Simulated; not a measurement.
CHF2NSi (SMILES FC1=N[SiH]1F)

```yaml
atoms:
  - { symbol: F, position_ang: [1.4657, -1.6439, 0.7862] }
  - { symbol: C, position_ang: [0.5468, -0.8163, 0.3532] }
  - { symbol: N, position_ang: [-0.6443, -1.0959, -0.0017] }
  - { symbol: Si, position_ang: [-0.2945, 0.6191, -0.1904] }
  - { symbol: F, position_ang: [-0.1118, 1.2236, -1.6393] }
  - { symbol: H, position_ang: [-0.9199, 1.6494, 0.6457] }
```

Geometry: PBE0-D4/def2-TZVP.

Method: RKS PBE0-D4/def2-TZVPP.

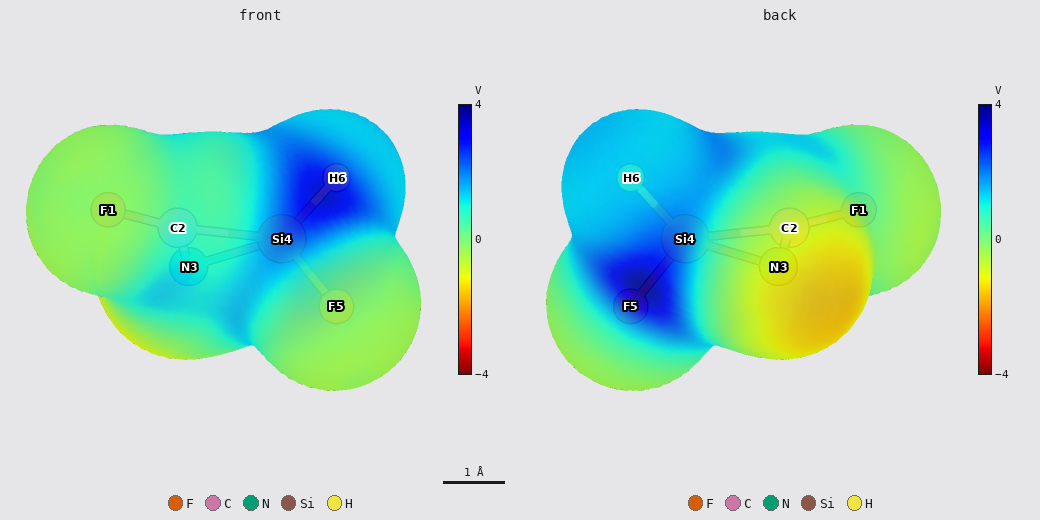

Figure 1. The electrostatic potential painted on the density surface at 0.004 e/bohr³, seen from the front and from behind; the colour scale runs from red (negative) to blue (positive).

Q: Which sites attract a positive test charge, and which a negative one?

A: A positive charge is drawn to the negative regions and a negative charge to the positive ones. The most negative region (about −1.7 V) lies over N3, the most positive (about +3.6 V) over Si4. N3 is a likely acceptor of a hydrogen bond.

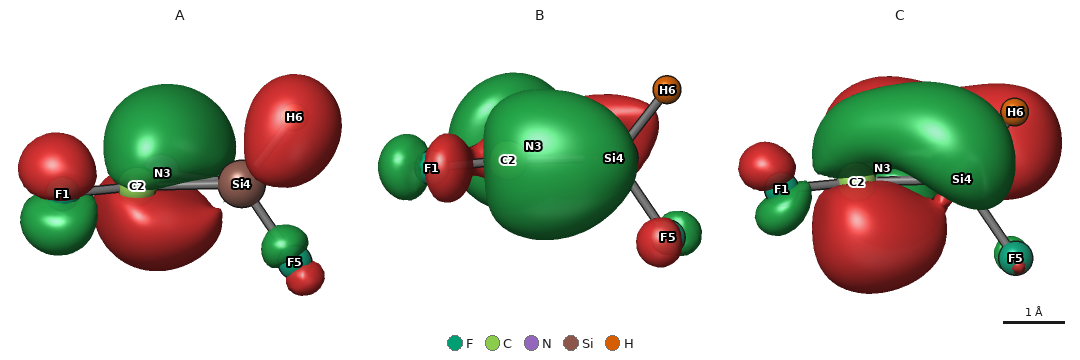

Figure 2. Three frontier orbitals at ±0.1 Å⁻³ᐟ² (green and red are the two phases), in no order.

Q: Order the three orbitals by energy and name them.

A: A is the HOMO−1 (−10.06 eV). It lies mainly on N3 (about 40 %), C2 (about 20 %), F1 (about 15 %), Si4 (about 15 %) and H6 (about 5 %). B is the HOMO (−7.79 eV). It lies mainly on N3 (about 45 %), C2 (about 25 %), Si4 (about 20 %) and F1 (about 10 %). C is the LUMO (−0.87 eV). Its weight (Hirshfeld) is mainly on Si4 (about 30 %), C2 (about 30 %) and N3 (about 30 %).

Q: What is the HOMO–LUMO gap?

A: 6.92 eV between the orbital energies.

Timing: the PBE0-D4/def2-TZVPP single point behind this (6 atoms in its input) needed 2.2 s (wall time) on 2 threads of Arm Neoverse V2. Command: `dft run in.yaml --threads 2 --pin off --events-out ev --progress --plain --max-ram 4352MiB`. The host was shared, so the time is rough. The program was a development build.
